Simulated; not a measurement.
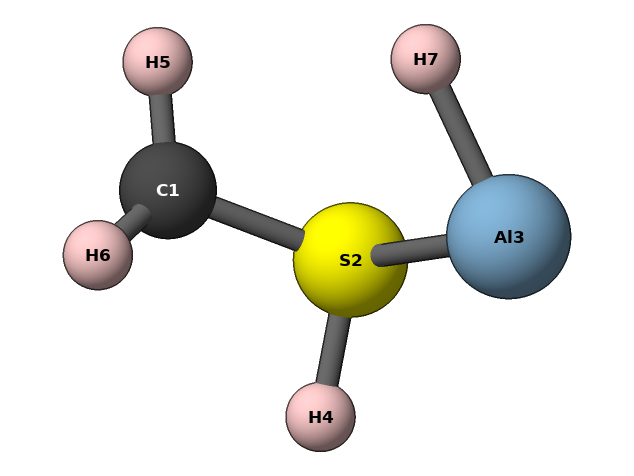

The questions are on Mulliken charges. The species is neutral and a spin doublet. Computed geometry: PBE-D4/def2-SVP optimisation. No frequency run is at hand to confirm it as a minimum. Method: UKS PBE-D4/def2-SVP.

Give the Mulliken charges atom by atom.

| atom | value (e) |
| --- | --- |
| C1 | −0.25 |
| S2 | 0.00 |
| Al3 | 0.12 |
| H4 | 0.12 |
| H5 | 0.11 |
| H6 | 0.09 |
| H7 | −0.18 |

Mulliken values depend strongly on the basis set and can even reverse the polarity of a bond.

The run behind this (7 atoms in its input) took 28 s (wall time) on 2 threads of Arm Neoverse V2. The host was shared, and the program was a development build.
